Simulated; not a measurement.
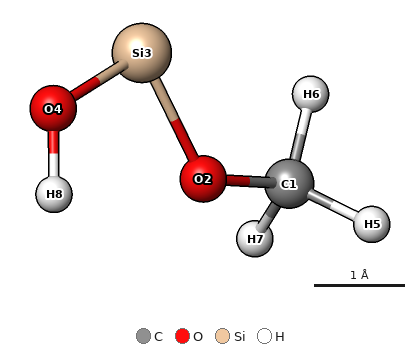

The input geometry of run A (ball-and-stick view, seen at a tilt; atoms are numbered from 1 in the order of the input). Bond lengths as drawn: C–H 1.09 to 1.10 Å, C–O 1.41 Å, H–O 0.96 Å and O–Si 1.64 to 1.66 Å.

**CH₄O₂Si: one change and its effect**

System: CH₄O₂Si, SMILES CO[Si]O.
Method of run A: RKS PBE0-D4/def2-TZVPP.

The geometry comes from this level: PBE0-D4/def2-TZVP. Text and figures count atoms from 1; the logs count them from 0 in places.

## Input, run A
```yaml
crystal:
  periodic: [false, false, false]
  atoms:
    - {symbol: C, position_ang: [-0.595745, 1.128939, -0.241673]}
    - {symbol: O, position_ang: [0.002943, -0.148571, -0.216110]}
    - {symbol: Si, position_ang: [0.765000, -0.787087, 1.109800]}
    - {symbol: O, position_ang: [1.218176, -2.240953, 0.490522]}
    - {symbol: H, position_ang: [-0.123998, 1.736301, -1.017437]}
    - {symbol: H, position_ang: [-0.496025, 1.649441, 0.718396]}
    - {symbol: H, position_ang: [-1.658303, 1.028237, -0.474276]}
    - {symbol: H, position_ang: [0.979951, -2.423406, -0.425021]}
basis:
  gaussian: {orbitals: def2-TZVPP}
hamiltonian: {xc: pbe0, dispersion: d4}
output: {orbitals: {seedname: orbitals}}
```

Hardware: 2 CPU threads, shared host.

## Output (run A)
```
Functional definition: PBE0
  parameter a = 0.25
  parameter kappa = 0.804
  parameter beta = 0.06672455060314922
  exchange = (1 - a)*pbe_x(kappa = kappa, mu = beta*pi^2/3) + a*exact_x
  correlation = pbe_c(beta = beta)
1009 factors; their error is unknown
mean field evaluation 1: about -13059.7477 eV, gradient 7.2e1 eV
mean field evaluation 2: about -13043.1725 eV, gradient 1.2e2 eV
mean field evaluation 4: about -13068.6345 eV, gradient 5.6e0 eV
mean field evaluation 8: about -13068.6903 eV, gradient 1.3e-1 eV
mean field evaluation 16: about -13068.7114 eV, gradient 4.6e-5 eV
mean field -13068.71136133 eV, -480.2662842381 hartree, gradient 4.6e-5 eV, S^2 0.000000; 0 other end points of the search recorded, 0 dependent functions left out
reference -13068.71138946 eV, -480.2662852719 hartree; 20, 20 occupied and 171, 171 virtual orbitals, 1009 factors
Total energy: -13068.82449085 eV, -480.2704416713 hartree
```

For run B the input was changed thus:
```diff
-  gaussian: {orbitals: def2-TZVPP}
+  gaussian: {orbitals: def2-SVP}
```

How does run B compare with run A?

The total energy of run B is 214.2 kcal/mol higher, which measures the change of settings and not a stability. The HOMO goes from −7.02 to −6.89 eV. The LUMO goes from −1.06 to −0.82 eV. The basis functions go from 191 to 80.

## Output (run B)
```
Functional definition: PBE0
  parameter a = 0.25
  parameter kappa = 0.804
  parameter beta = 0.06672455060314922
  exchange = (1 - a)*pbe_x(kappa = kappa, mu = beta*pi^2/3) + a*exact_x
  correlation = pbe_c(beta = beta)
872 factors; their error is unknown
mean field evaluation 1: about -13052.3696 eV, gradient 6.1e1 eV
mean field evaluation 2: about -13041.2978 eV, gradient 9.7e1 eV
mean field evaluation 4: about -13059.3406 eV, gradient 3.1e0 eV
mean field evaluation 8: about -13059.3622 eV, gradient 7.4e-2 eV
mean field -13059.42271645 eV, -479.9249328349 hartree, gradient 8.3e-5 eV, S^2 0.000000; 0 other end points of the search recorded, 0 dependent functions left out
reference -13059.42274171 eV, -479.9249337632 hartree; 20, 20 occupied and 60, 60 virtual orbitals, 872 factors
Total energy: -13059.53584310 eV, -479.9290901626 hartree
```

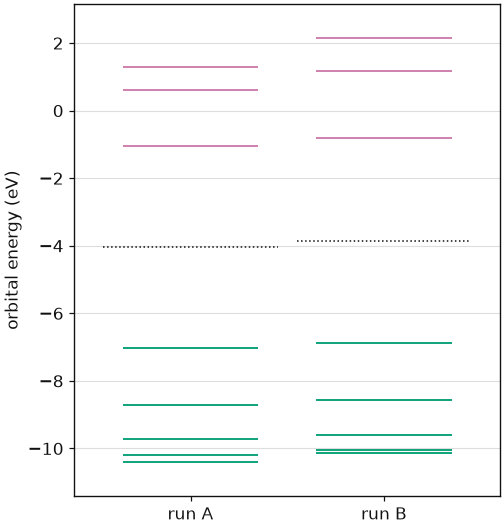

The five highest filled and three lowest empty orbital energies of the two runs; the dotted lines part filled from empty levels. The HOMO–LUMO gap is 5.96 eV in run A and 6.07 eV in run B.

## The two runs side by side

| quantity | run A | run B |
| --- | --- | --- |
| outcome | converged | converged |
| total energy (hartree) | −480.270442 | −479.929090 |
| HOMO (eV) | −7.02 | −6.89 |
| LUMO (eV) | −1.06 | −0.82 |
| basis functions | 191 | 80 |
| wall time (shared host) | 2.2 s | 0.8 s |
